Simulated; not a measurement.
## Molecular dynamics, with input and output: GaNH4Cl (part 1 of 3)

System: GaNH4Cl, multiplicity 2.
Method: UKS B3LYP-D4/def2-mTZVP.

It belongs to a series of runs on one base structure; here: dynamics from the highest image of the converged band.

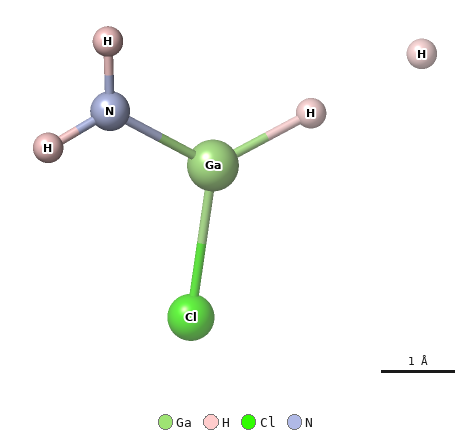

Figure 1. The starting structure (ball-and-stick view, seen at an oblique angle). Sticks mark near contacts. Bond lengths as drawn: Cl–Ga 2.18 Å, Ga–H 1.57 Å, Ga–N 1.81 Å and H–N 1.01 Å.

Summary

- outcome: finished
- mean temperature over the second half: 1267 K
- trajectory: 200 steps, 100 fs
- ensemble: nve
- temperature in the input: 300.0 K
- time step: 0.5 fs
- potential energy (last step): −66458.8076 eV
- mean-field energy (last step): −66458.6474 eV
- ⟨S²⟩ (last step): 0.752
- largest force (length of the vector) (last step): 3.043 eV/Å
- hardware: 4 threads of Intel Xeon (Granite Rapids), 32 GiB of memory available, shared host
- wall time: 4.1 min (CPU time 14 min)
- peak memory: 0.28 GiB

Remarks

So short a trajectory is not equilibrated.

Input file
```yaml
crystal:
  periodic: [false, false, false]
  atoms:
    - { symbol: Ga, position_ang: [-0.083614, 0.051068, -0.006435] }
    - { symbol: H, position_ang: [-0.000865, -0.082153, 1.551762] }
    - { symbol: Cl, position_ang: [1.726179, 0.333794, -1.179695] }
    - { symbol: "N", position_ang: [-1.598489, -0.013722, -0.999924] }
    - { symbol: H, position_ang: [-2.524788, -0.140927, -0.619716] }
    - { symbol: H, position_ang: [-1.600675, 0.080538, -2.005261] }
    - { symbol: H, position_ang: [0.089948, -0.228599, 3.31427] }
magnetization:
  spin_polarized: true
  initial_magnetization: 1
basis:
  gaussian: { orbitals: def2-mTZVP }
hamiltonian:
  xc: b3lyp
  dispersion: d4
md:
  timestep: 0.5
  n_steps: 200
  ensemble: nve
  temperature: 300.0
  initial_velocities: maxwell_boltzmann
  seed: 11334
```

Command:
```bash
dft run input.yaml --threads 4 --pin off --max-ram 5120MiB --backend cpu --events-out ev --progress --plain --runs-dir out
```

The program's output
```
Engine: dft, x86_64-unknown-linux-gnu
Functional definition: B3LYP
  parameter a0 = 0.2
  parameter ax = 0.72
  parameter ac = 0.81
  exchange = (1 - a0 - ax)*slater_x + ax*b88_x + a0*exact_x
  correlation = (1 - ac)*vwn_rpa_c + ac*lyp_c
873 factors; integrals over basis functions are off by at most 6.2e-4 eV
mean field evaluation 1: about -66448.3824 eV, gradient 5.1e1 eV
mean field evaluation 2: about -66403.1654 eV, gradient 9.1e1 eV
mean field evaluation 4: about -66457.4796 eV, gradient 9.8e0 eV
mean field evaluation 8: about -66457.7514 eV, gradient 1.8e-1 eV
mean field evaluation 16: about -66457.7516 eV, gradient 7.2e-5 eV
mean field -66457.75164453 eV, -2442.2773262545 hartree, gradient 7.3e-5 eV, S^2 0.751977; 0 other end points of the search recorded, 0 dependent functions left out
the calculation of the forces begins
reference -66457.75189896 eV, -2442.2773356047 hartree; 30, 29 occupied and 59, 60 virtual orbitals, 873 factors
md step     0: t =     0.00 fs  T =   300.0 K  F+E_penalty+E_count = -66457.95920802 eV  E_kin = 0.193890 eV  conserved = -66457.76531802 eV  (29 SCF iters)
these checks for a lower state are left out or cut short: starts, cluster_reference, orbital_swaps, neighbouring_geometries, increment
873 factors; integrals over basis functions are off by at most 6.3e-4 eV
mean field -66457.74556267 eV, -2442.2771027501 hartree, gradient 1.6e-5 eV, S^2 0.751943; 0 other end points of the search recorded, 0 dependent functions left out
the calculation of the forces begins
reference -66457.74581718 eV, -2442.2771121032 hartree; 30, 29 occupied and 59, 60 virtual orbitals, 873 factors
md step     1: t =     0.50 fs  T =   291.2 K  F+E_penalty+E_count = -66457.95342078 eV  E_kin = 0.188209 eV  conserved = -66457.76521163 eV  (33 SCF iters, 3 dispersion substeps)
[... from here on the SCF iterations and repeated set-up lines of each step are left out, up to the last step ...]
md step     2: t =     1.00 fs  T =   268.1 K  F+E_penalty+E_count = -66457.93810702 eV  E_kin = 0.173281 eV  conserved = -66457.76482588 eV  (33 SCF iters, 3 dispersion substeps)
md step     3: t =     1.50 fs  T =   239.9 K  F+E_penalty+E_count = -66457.91937943 eV  E_kin = 0.155054 eV  conserved = -66457.76432580 eV  (27 SCF iters, 3 dispersion substeps)
md step     4: t =     2.00 fs  T =   218.2 K  F+E_penalty+E_count = -66457.90497913 eV  E_kin = 0.141000 eV  conserved = -66457.76397910 eV  (27 SCF iters, 3 dispersion substeps)
md step     5: t =     2.50 fs  T =   210.8 K  F+E_penalty+E_count = -66457.90022444 eV  E_kin = 0.136241 eV  conserved = -66457.76398330 eV  (26 SCF iters, 3 dispersion substeps)
md step     6: t =     3.00 fs  T =   217.8 K  F+E_penalty+E_count = -66457.90506945 eV  E_kin = 0.140753 eV  conserved = -66457.76431600 eV  (27 SCF iters, 3 dispersion substeps)
md step     7: t =     3.50 fs  T =   231.6 K  F+E_penalty+E_count = -66457.91442530 eV  E_kin = 0.149668 eV  conserved = -66457.76475732 eV  (33 SCF iters, 3 dispersion substeps)
md step     8: t =     4.00 fs  T =   242.0 K  F+E_penalty+E_count = -66457.92143152 eV  E_kin = 0.156373 eV  conserved = -66457.76505866 eV  (33 SCF iters, 3 dispersion substeps)
md step     9: t =     4.50 fs  T =   241.6 K  F+E_penalty+E_count = -66457.92124161 eV  E_kin = 0.156147 eV  conserved = -66457.76509435 eV  (33 SCF iters, 3 dispersion substeps)
md step    10: t =     5.00 fs  T =   229.2 K  F+E_penalty+E_count = -66457.91304860 eV  E_kin = 0.148157 eV  conserved = -66457.76489151 eV  (32 SCF iters, 3 dispersion substeps)
md step    11: t =     5.50 fs  T =   209.2 K  F+E_penalty+E_count = -66457.89979547 eV  E_kin = 0.135227 eV  conserved = -66457.76456815 eV  (33 SCF iters, 3 dispersion substeps)
md step    12: t =     6.00 fs  T =   189.0 K  F+E_penalty+E_count = -66457.88641543 eV  E_kin = 0.122158 eV  conserved = -66457.76425739 eV  (28 SCF iters, 3 dispersion substeps)
md step    13: t =     6.50 fs  T =   175.9 K  F+E_penalty+E_count = -66457.87774467 eV  E_kin = 0.113683 eV  conserved = -66457.76406146 eV  (27 SCF iters, 3 dispersion substeps)
md step    14: t =     7.00 fs  T =   174.6 K  F+E_penalty+E_count = -66457.87686225 eV  E_kin = 0.112826 eV  conserved = -66457.76403658 eV  (28 SCF iters, 3 dispersion substeps)
md step    15: t =     7.50 fs  T =   185.6 K  F+E_penalty+E_count = -66457.88415400 eV  E_kin = 0.119962 eV  conserved = -66457.76419209 eV  (29 SCF iters, 3 dispersion substeps)
md step    16: t =     8.00 fs  T =   205.3 K  F+E_penalty+E_count = -66457.89715481 eV  E_kin = 0.132664 eV  conserved = -66457.76449057 eV  (28 SCF iters, 3 dispersion substeps)
md step    17: t =     8.50 fs  T =   226.4 K  F+E_penalty+E_count = -66457.91117000 eV  E_kin = 0.146322 eV  conserved = -66457.76484769 eV  (33 SCF iters, 3 dispersion substeps)
md step    18: t =     9.00 fs  T =   240.6 K  F+E_penalty+E_count = -66457.92065771 eV  E_kin = 0.155519 eV  conserved = -66457.76513873 eV  (32 SCF iters, 3 dispersion substeps)
md step    19: t =     9.50 fs  T =   241.4 K  F+E_penalty+E_count = -66457.92121581 eV  E_kin = 0.155987 eV  conserved = -66457.76522897 eV  (30 SCF iters, 3 dispersion substeps)
md step    20: t =    10.00 fs  T =   226.8 K  F+E_penalty+E_count = -66457.91164630 eV  E_kin = 0.146608 eV  conserved = -66457.76503810 eV  (32 SCF iters, 3 dispersion substeps)
md step    21: t =    10.50 fs  T =   201.9 K  F+E_penalty+E_count = -66457.89509447 eV  E_kin = 0.130478 eV  conserved = -66457.76461604 eV  (32 SCF iters, 3 dispersion substeps)
md step    22: t =    11.00 fs  T =   176.4 K  F+E_penalty+E_count = -66457.87816553 eV  E_kin = 0.114002 eV  conserved = -66457.76416352 eV  (29 SCF iters, 3 dispersion substeps)
md step    23: t =    11.50 fs  T =   160.7 K  F+E_penalty+E_count = -66457.86781576 eV  E_kin = 0.103881 eV  conserved = -66457.76393468 eV  (28 SCF iters, 3 dispersion substeps)
md step    24: t =    12.00 fs  T =   160.1 K  F+E_penalty+E_count = -66457.86754034 eV  E_kin = 0.103481 eV  conserved = -66457.76405977 eV  (28 SCF iters, 3 dispersion substeps)
md step    25: t =    12.50 fs  T =   171.7 K  F+E_penalty+E_count = -66457.87543660 eV  E_kin = 0.110991 eV  conserved = -66457.76444522 eV  (28 SCF iters, 3 dispersion substeps)
md step    26: t =    13.00 fs  T =   186.8 K  F+E_penalty+E_count = -66457.88558088 eV  E_kin = 0.120730 eV  conserved = -66457.76485100 eV  (33 SCF iters, 3 dispersion substeps)
md step    27: t =    13.50 fs  T =   195.8 K  F+E_penalty+E_count = -66457.89161919 eV  E_kin = 0.126555 eV  conserved = -66457.76506386 eV  (34 SCF iters, 3 dispersion substeps)
md step    28: t =    14.00 fs  T =   193.5 K  F+E_penalty+E_count = -66457.89004990 eV  E_kin = 0.125040 eV  conserved = -66457.76501037 eV  (34 SCF iters, 3 dispersion substeps)
md step    29: t =    14.50 fs  T =   180.6 K  F+E_penalty+E_count = -66457.88146524 eV  E_kin = 0.116714 eV  conserved = -66457.76475138 eV  (34 SCF iters, 3 dispersion substeps)
md step    30: t =    15.00 fs  T =   162.9 K  F+E_penalty+E_count = -66457.86972186 eV  E_kin = 0.105309 eV  conserved = -66457.76441264 eV  (29 SCF iters, 3 dispersion substeps)
md step    31: t =    15.50 fs  T =   148.4 K  F+E_penalty+E_count = -66457.86003042 eV  E_kin = 0.095912 eV  conserved = -66457.76411881 eV  (28 SCF iters, 3 dispersion substeps)
md step    32: t =    16.00 fs  T =   143.9 K  F+E_penalty+E_count = -66457.85698192 eV  E_kin = 0.093023 eV  conserved = -66457.76395882 eV  (28 SCF iters, 3 dispersion substeps)
md step    33: t =    16.50 fs  T =   153.4 K  F+E_penalty+E_count = -66457.86309710 eV  E_kin = 0.099121 eV  conserved = -66457.76397603 eV  (27 SCF iters, 3 dispersion substeps)
md step    34: t =    17.00 fs  T =   176.3 K  F+E_penalty+E_count = -66457.87810647 eV  E_kin = 0.113939 eV  conserved = -66457.76416747 eV  (28 SCF iters, 3 dispersion substeps)
md step    35: t =    17.50 fs  T =   208.1 K  F+E_penalty+E_count = -66457.89900137 eV  E_kin = 0.134519 eV  conserved = -66457.76448287 eV  (28 SCF iters, 3 dispersion substeps)
md step    36: t =    18.00 fs  T =   241.4 K  F+E_penalty+E_count = -66457.92086884 eV  E_kin = 0.156044 eV  conserved = -66457.76482465 eV  (34 SCF iters, 3 dispersion substeps)
md step    37: t =    18.50 fs  T =   268.3 K  F+E_penalty+E_count = -66457.93847566 eV  E_kin = 0.173415 eV  conserved = -66457.76506061 eV  (34 SCF iters, 3 dispersion substeps)
md step    38: t =    19.00 fs  T =   283.6 K  F+E_penalty+E_count = -66457.94834753 eV  E_kin = 0.183282 eV  conserved = -66457.76506563 eV  (34 SCF iters, 3 dispersion substeps)
md step    39: t =    19.50 fs  T =   287.6 K  F+E_penalty+E_count = -66457.95065244 eV  E_kin = 0.185858 eV  conserved = -66457.76479400 eV  (33 SCF iters, 3 dispersion substeps)
md step    40: t =    20.00 fs  T =   286.9 K  F+E_penalty+E_count = -66457.94979063 eV  E_kin = 0.185447 eV  conserved = -66457.76434373 eV  (32 SCF iters, 3 dispersion substeps)
md step    41: t =    20.50 fs  T =   292.2 K  F+E_penalty+E_count = -66457.95280038 eV  E_kin = 0.188862 eV  conserved = -66457.76393846 eV  (29 SCF iters, 3 dispersion substeps)
md step    42: t =    21.00 fs  T =   312.8 K  F+E_penalty+E_count = -66457.96594696 eV  E_kin = 0.202153 eV  conserved = -66457.76379405 eV  (28 SCF iters, 3 dispersion substeps)
md step    43: t =    21.50 fs  T =   352.1 K  F+E_penalty+E_count = -66457.99150243 eV  E_kin = 0.227545 eV  conserved = -66457.76395772 eV  (32 SCF iters, 3 dispersion substeps)
md step    44: t =    22.00 fs  T =   406.6 K  F+E_penalty+E_count = -66458.02704690 eV  E_kin = 0.262777 eV  conserved = -66457.76427040 eV  (31 SCF iters, 3 dispersion substeps)
md step    45: t =    22.50 fs  T =   469.4 K  F+E_penalty+E_count = -66458.06783809 eV  E_kin = 0.303349 eV  conserved = -66457.76448926 eV  (32 SCF iters, 3 dispersion substeps)
md step    46: t =    23.00 fs  T =   535.4 K  F+E_penalty+E_count = -66458.11049665 eV  E_kin = 0.346045 eV  conserved = -66457.76445170 eV  (30 SCF iters, 3 dispersion substeps)
md step    47: t =    23.50 fs  T =   605.6 K  F+E_penalty+E_count = -66458.15558921 eV  E_kin = 0.391425 eV  conserved = -66457.76416402 eV  (30 SCF iters, 3 dispersion substeps)
md step    48: t =    24.00 fs  T =   686.8 K  F+E_penalty+E_count = -66458.20770441 eV  E_kin = 0.443886 eV  conserved = -66457.76381803 eV  (30 SCF iters, 3 dispersion substeps)
md step    49: t =    24.50 fs  T =   787.3 K  F+E_penalty+E_count = -66458.27266127 eV  E_kin = 0.508846 eV  conserved = -66457.76381560 eV  (33 SCF iters, 3 dispersion substeps)
md step    50: t =    25.00 fs  T =   908.0 K  F+E_penalty+E_count = -66458.35164628 eV  E_kin = 0.586816 eV  conserved = -66457.76483070 eV  (33 SCF iters, 3 dispersion substeps)
md step    51: t =    25.50 fs  T =  1020.9 K  F+E_penalty+E_count = -66458.42752803 eV  E_kin = 0.659817 eV  conserved = -66457.76771067 eV  (32 SCF iters, 3 dispersion substeps)
md step    52: t =    26.00 fs  T =  1073.5 K  F+E_penalty+E_count = -66458.46643448 eV  E_kin = 0.693815 eV  conserved = -66457.77261940 eV  (33 SCF iters, 3 dispersion substeps)
md step    53: t =    26.50 fs  T =   987.9 K  F+E_penalty+E_count = -66458.41532393 eV  E_kin = 0.638469 eV  conserved = -66457.77685490 eV  (33 SCF iters, 3 dispersion substeps)
md step    54: t =    27.00 fs  T =   718.5 K  F+E_penalty+E_count = -66458.23530951 eV  E_kin = 0.464374 eV  conserved = -66457.77093567 eV  (33 SCF iters, 3 dispersion substeps)
md step    55: t =    27.50 fs  T =   444.4 K  F+E_penalty+E_count = -66458.04200897 eV  E_kin = 0.287196 eV  conserved = -66457.75481279 eV  (30 SCF iters, 3 dispersion substeps)
md step    56: t =    28.00 fs  T =   469.3 K  F+E_penalty+E_count = -66458.05895095 eV  E_kin = 0.303324 eV  conserved = -66457.75562669 eV  (29 SCF iters, 3 dispersion substeps)
md step    57: t =    28.50 fs  T =   777.7 K  F+E_penalty+E_count = -66458.27492441 eV  E_kin = 0.502636 eV  conserved = -66457.77228799 eV  (30 SCF iters, 3 dispersion substeps)
md step    58: t =    29.00 fs  T =  1050.9 K  F+E_penalty+E_count = -66458.45710553 eV  E_kin = 0.679172 eV  conserved = -66457.77793350 eV  (30 SCF iters, 3 dispersion substeps)
md step    59: t =    29.50 fs  T =  1114.8 K  F+E_penalty+E_count = -66458.49393307 eV  E_kin = 0.720472 eV  conserved = -66457.77346140 eV  (30 SCF iters, 3 dispersion substeps)
md step    60: t =    30.00 fs  T =  1023.8 K  F+E_penalty+E_count = -66458.43002301 eV  E_kin = 0.661705 eV  conserved = -66457.76831767 eV  (30 SCF iters, 3 dispersion substeps)
md step    61: t =    30.50 fs  T =   869.8 K  F+E_penalty+E_count = -66458.32738060 eV  E_kin = 0.562167 eV  conserved = -66457.76521404 eV  (31 SCF iters, 3 dispersion substeps)
md step    62: t =    31.00 fs  T =   712.0 K  F+E_penalty+E_count = -66458.22426315 eV  E_kin = 0.460142 eV  conserved = -66457.76412131 eV  (31 SCF iters, 3 dispersion substeps)
md step    63: t =    31.50 fs  T =   576.1 K  F+E_penalty+E_count = -66458.13627965 eV  E_kin = 0.372347 eV  conserved = -66457.76393225 eV  (31 SCF iters, 3 dispersion substeps)
md step    64: t =    32.00 fs  T =   468.2 K  F+E_penalty+E_count = -66458.06670147 eV  E_kin = 0.302626 eV  conserved = -66457.76407522 eV  (31 SCF iters, 3 dispersion substeps)
md step    65: t =    32.50 fs  T =   386.9 K  F+E_penalty+E_count = -66458.01413075 eV  E_kin = 0.250028 eV  conserved = -66457.76410307 eV  (31 SCF iters, 3 dispersion substeps)
md step    66: t =    33.00 fs  T =   331.6 K  F+E_penalty+E_count = -66457.97820725 eV  E_kin = 0.214339 eV  conserved = -66457.76386822 eV  (32 SCF iters, 3 dispersion substeps)
md step    67: t =    33.50 fs  T =   308.0 K  F+E_penalty+E_count = -66457.96249560 eV  E_kin = 0.199092 eV  conserved = -66457.76340347 eV  (31 SCF iters, 3 dispersion substeps)
md step    68: t =    34.00 fs  T =   327.1 K  F+E_penalty+E_count = -66457.97419554 eV  E_kin = 0.211379 eV  conserved = -66457.76281656 eV  (30 SCF iters, 3 dispersion substeps)
md step    69: t =    34.50 fs  T =   402.6 K  F+E_penalty+E_count = -66458.02248818 eV  E_kin = 0.260228 eV  conserved = -66457.76226048 eV  (31 SCF iters, 3 dispersion substeps)
md step    70: t =    35.00 fs  T =   547.9 K  F+E_penalty+E_count = -66458.11610833 eV  E_kin = 0.354112 eV  conserved = -66457.76199631 eV  (30 SCF iters, 3 dispersion substeps)
md step    71: t =    35.50 fs  T =   768.5 K  F+E_penalty+E_count = -66458.25924696 eV  E_kin = 0.496683 eV  conserved = -66457.76256446 eV  (33 SCF iters, 3 dispersion substeps)
md step    72: t =    36.00 fs  T =  1047.5 K  F+E_penalty+E_count = -66458.44210558 eV  E_kin = 0.676985 eV  conserved = -66457.76512096 eV  (33 SCF iters, 3 dispersion substeps)
md step    73: t =    36.50 fs  T =  1309.4 K  F+E_penalty+E_count = -66458.61626126 eV  E_kin = 0.846287 eV  conserved = -66457.76997435 eV  (33 SCF iters, 3 dispersion substeps)
md step    74: t =    37.00 fs  T =  1479.9 K  F+E_penalty+E_count = -66458.73579039 eV  E_kin = 0.956479 eV  conserved = -66457.77931116 eV  (32 SCF iters, 3 dispersion substeps)
md step    75: t =    37.50 fs  T =  1380.8 K  F+E_penalty+E_count = -66458.67958875 eV  E_kin = 0.892439 eV  conserved = -66457.78714979 eV  (33 SCF iters, 3 dispersion substeps)
md step    76: t =    38.00 fs  T =   942.8 K  F+E_penalty+E_count = -66458.38343492 eV  E_kin = 0.609318 eV  conserved = -66457.77411663 eV  (32 SCF iters, 3 dispersion substeps)
md step    77: t =    38.50 fs  T =   549.4 K  F+E_penalty+E_count = -66458.09935722 eV  E_kin = 0.355089 eV  conserved = -66457.74426791 eV  (30 SCF iters, 3 dispersion substeps)
md step    78: t =    39.00 fs  T =   729.7 K  F+E_penalty+E_count = -66458.22927651 eV  E_kin = 0.471593 eV  conserved = -66457.75768367 eV  (30 SCF iters, 3 dispersion substeps)
md step    79: t =    39.50 fs  T =  1267.5 K  F+E_penalty+E_count = -66458.60327499 eV  E_kin = 0.819163 eV  conserved = -66457.78411187 eV  (30 SCF iters, 3 dispersion substeps)
md step    80: t =    40.00 fs  T =  1603.4 K  F+E_penalty+E_count = -66458.82009879 eV  E_kin = 1.036266 eV  conserved = -66457.78383259 eV  (30 SCF iters, 3 dispersion substeps)
md step    81: t =    40.50 fs  T =  1608.3 K  F+E_penalty+E_count = -66458.81385989 eV  E_kin = 1.039471 eV  conserved = -66457.77438934 eV  (32 SCF iters, 3 dispersion substeps)
md step    82: t =    41.00 fs  T =  1448.1 K  F+E_penalty+E_count = -66458.70440896 eV  E_kin = 0.935916 eV  conserved = -66457.76849332 eV  (30 SCF iters, 3 dispersion substeps)
md step    83: t =    41.50 fs  T =  1205.1 K  F+E_penalty+E_count = -66458.54360727 eV  E_kin = 0.778858 eV  conserved = -66457.76474924 eV  (32 SCF iters, 3 dispersion substeps)
```
